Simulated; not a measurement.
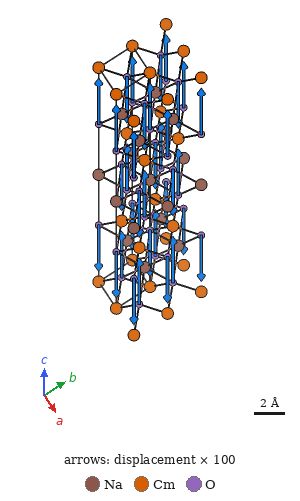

A relaxation of solid NaCmO2 (built on the NaFeO2 type) (coarse preliminary run). The starting structure is drawn; blue arrows show the displacements (the part carried along by the change of the cell is left out), magnified 100 times.

Style: ball-and-stick. Shown: the conventional cell (3 times the calculation's cell), repeated 2 × 2 × 1 with one cell outlined, from a free direction. Lengths and directions refer to the drawn axes.

Case: volume 15.665 Å^3/atom.

These are results of an electronic-structure code, DFT PBE, scalar-relativistic, plane waves, PAW, not measurements. Set-up: plane-wave cutoff 420 eV; k-point mesh 6 × 6 × 6; occupations gaussian; smearing width 0.05 eV; collinear spin; cell relaxed at fixed volume; force threshold 0.04 eV/Å; at most 40 steps.

What happened in the run?

The energy falls by 4.8 meV per atom in 2 accepted moves (3 points after the start). The largest force component goes from 0.41 to 0.0067 eV/Å. The pressure goes from 0.78 to −1.28 GPa. The SCF was repeated once at an unchanged geometry on a basis and grid sized afresh for the cell, which shifted the energy by less than 0.05 meV per atom at most. The largest moves relative to the cell, 0.038 Å, are those of O atoms. Cm and Na stay in place. The drawn cell changes at constant volume: a = b 3.539 → 3.564 Å (+0.7 %), c 17.330 → 17.086 Å (−1.4 %). Among the contacts that change: Na–O 2.650 → 2.622 Å, Cm–O 2.370 → 2.393 Å. The space group stays R-3m (No. 166). The run may lie on a higher electronic state than the lowest, so the end point isn't shown to be the ground-state structure.

Timing: the PBE fixed-volume relaxation behind this (4 atoms in its input) needed 29 s of wall time on 2 threads (processor not recorded). Launch command: `dft run input.yaml --threads 2 --pin off --max-ram 3072MiB --backend cpu --events-out ev --progress --plain --runs-dir out`. The program was a development build.
